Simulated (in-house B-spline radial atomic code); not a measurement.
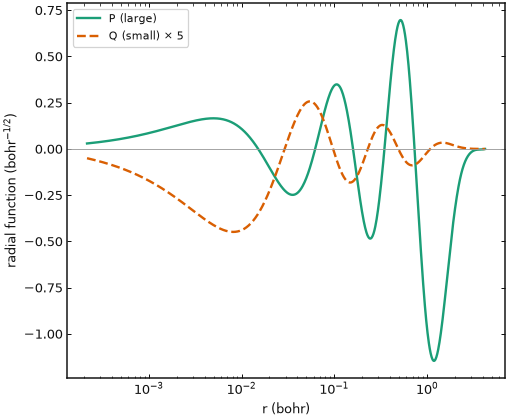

Np¹⁵⁺ (Z = 93, 78 electrons); electrons: [Ar] 3d10 4s2 4p4 4d10 4f14 5s2 5p6 5d10 6s2 (4p1/2: 1, 4p3/2: 3). Level of theory: Dirac-Hartree-Fock, average of configuration, Fermi nucleus, basis-set limit. Computed with an in-house B-spline radial code.

```
Z = 93
electrons = 78.0
configuration = 1s2 2s2 2p6 3s2 3p6 3d10 4s2 4p-1 4p+3 4d10 4f14 5s2 5p6 5d10 6s2
hamiltonian = dirac
method = hf
spin_polarised = False
nucleus = fermi
rms_radius = 5.743554869145866
mass_number = 237
atomic_mass = 237.04817164
speed_of_light = 137.035999084
```

The plot shows the large and small radial components of one occupied spinor.

> Which spinor (n, l, j) is it?

It is 6s1/2. The spinor has κ = −1: the large component has l = 0 and 5 radial nodes (r = 0.0151, 0.0622, 0.159, 0.348 and 0.735 bohr), the small one has l = 1. The small component carries 0.048 % of the norm; ⟨r⟩ = 1.21 bohr and the eigenvalue is −279.7 eV. The nodes of P give n − l − 1 and its extent picks the shell; Q has as many nodes as P for κ < 0 and one more for κ > 0.

Cost: the run behind this took 1.9 s on one thread (processor not recorded).
